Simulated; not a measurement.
**GaH$_{3}$N (doublet): density, localisation and related maps**

```xyz
5

N     0.3749   -1.2366    0.1589
Ga   -0.0632    0.5171   -0.2354
H     0.0543   -1.6669    1.0269
H    -1.3325    0.7626   -1.1151
H     0.9666    1.6239    0.1647
```

Geometry: PBE0-D4/def2-TZVP.

Method: UKS PBE0-D4/def2-TZVPP.

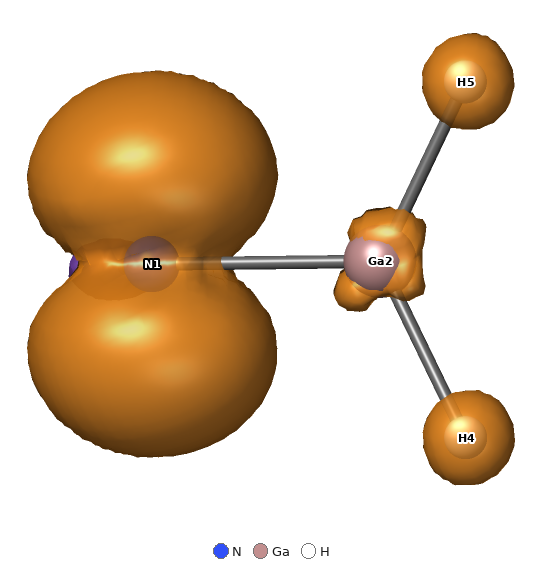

Figure 1. Isosurfaces of the spin density at +0.02 (orange) and −0.02 e/Å³ (purple), seen at a tilt.

### Where is the unpaired spin?

The unpaired spin (1 electron) lies mostly on N1 (about 0.9), in electrons by Hirshfeld's partition.

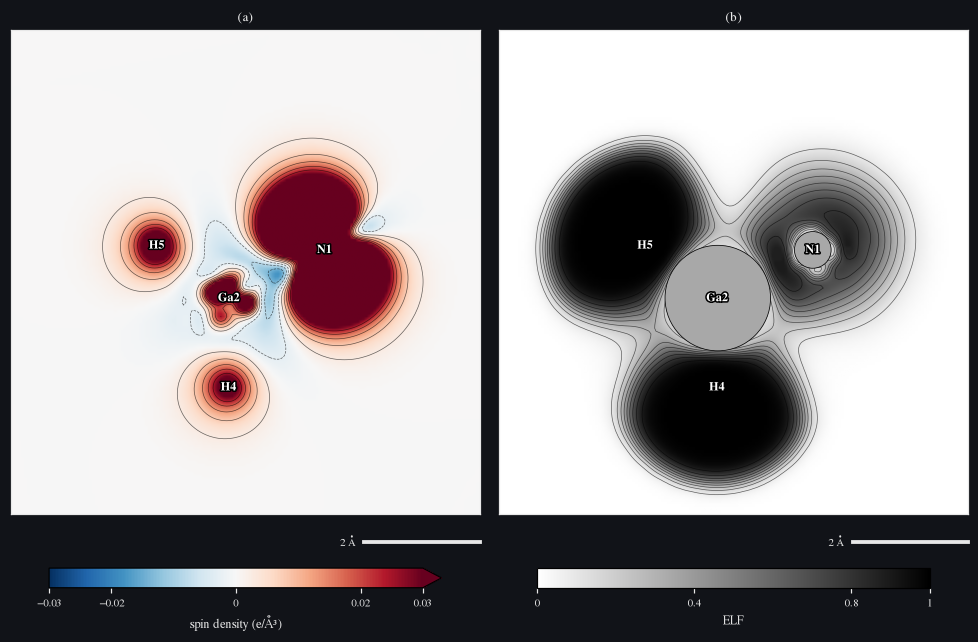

Figure 2. (a) spin density; (b) electron localisation function on the plane of atoms N1, Ga2 and H5. Grey discs cover the atomic cores in the ELF map.

### What does the map show?

- The plane passes through N, Ga and H nuclei.
- Ga–N (1.85 Å): the ELF peaks at about 0.90 in the valence shell of N, 0.7 Å from its nucleus, and is about 0.35 at the midpoint.
- Ga–H (1.56 Å): the ELF climbs to about 1 towards the hydrogen.

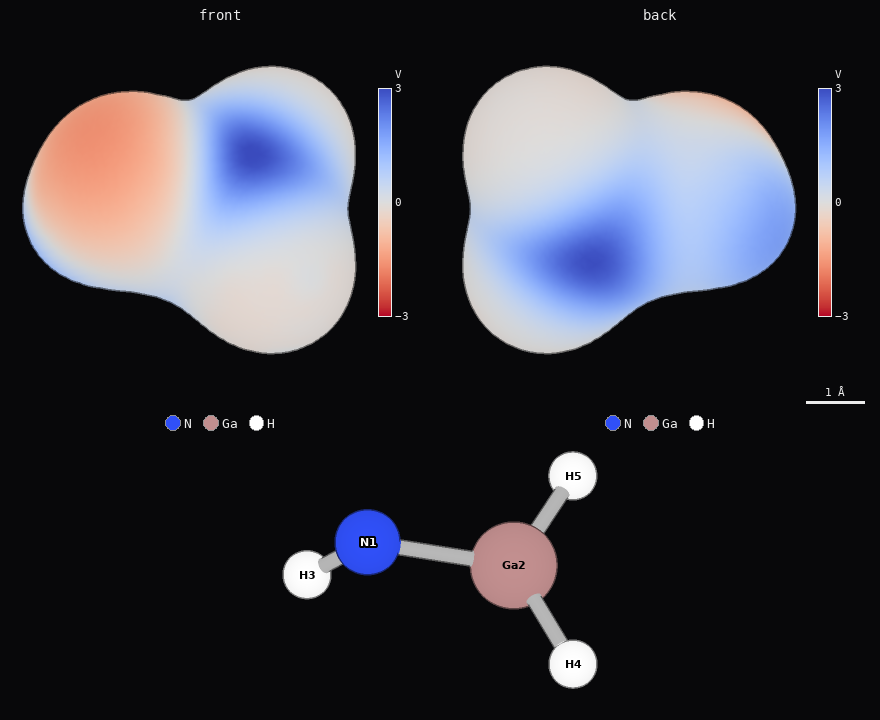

Figure 3. The electrostatic potential painted on the density surface at 0.002 e/bohr³, seen from the front and from behind; red is negative and blue positive. The bare structure is drawn below in the same view.

### Where is the surface potential most negative and most positive?

The most negative region (about −1.6 V) lies over N1, the most positive (about +2.9 V) over Ga2. N1 is a likely acceptor of a hydrogen bond.

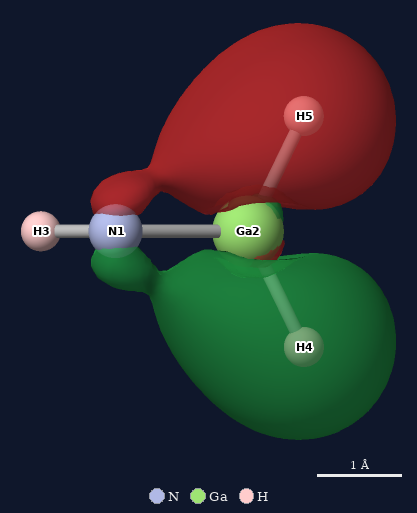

Figure 4. The HOMO−1 (β) at ±0.1 Å⁻³ᐟ² (green and red are the two phases), seen at a tilt.

### What is the character of this orbital?

Its weight (Hirshfeld) is mainly on Ga2 (about 40 %), H4 (about 30 %) and H5 (about 30 %). Its energy is −8.87 eV.

Cost: the PBE0-D4/def2-TZVPP run behind this (5 atoms in its input) took 3 s of wall time on 2 threads of Arm Neoverse V1. Command: `dft run in.yaml --threads 2 --pin off --events-out ev --progress --plain --max-ram 4352MiB`. The host was shared, and the program was a development build.
